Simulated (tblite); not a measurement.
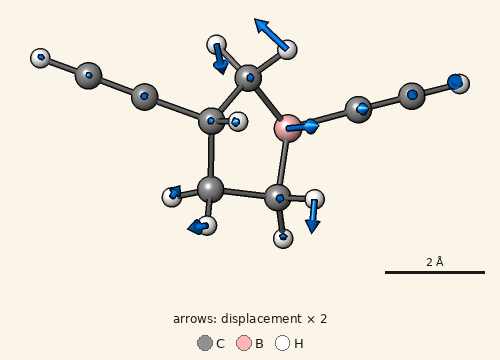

This is a relaxation of C₈H₉B. The starting structure is drawn; blue arrows show the displacements, 2 times their true length. The two geometries are superimposed by the best rigid fit.

Style: ball-and-stick. Shown at a tilt.

The calculation used tblite, GFN2-xTB geometry optimisation, gas phase. 

Question: What did the optimiser do to the structure, and how much energy did it gain?

Answer: The energy falls by 19.9 kcal/mol in 65 geometry steps. The largest move after the best rigid fit is that of the B atom, 0.50 Å. Largest moves by element: B 0.50 Å, H 0.47 Å, C 0.16 Å. Near-neighbour distances that change, for instance: B–C 1.573 → 1.498 Å, C–C 1.498 → 1.545 Å, C–H 1.135 → 1.091 Å, C–C 1.229 → 1.197 Å. Bond angles that change, for instance: B–C–H 104.9° → 116.8°, C–B–C 119.0° → 126.6°, C–C–H 106.5° → 113.1°. Among other motions, torsion angles change about C–C by about 20°. The run took 0.7 s on 1 thread of Arm Neoverse N1, with other jobs on the host.
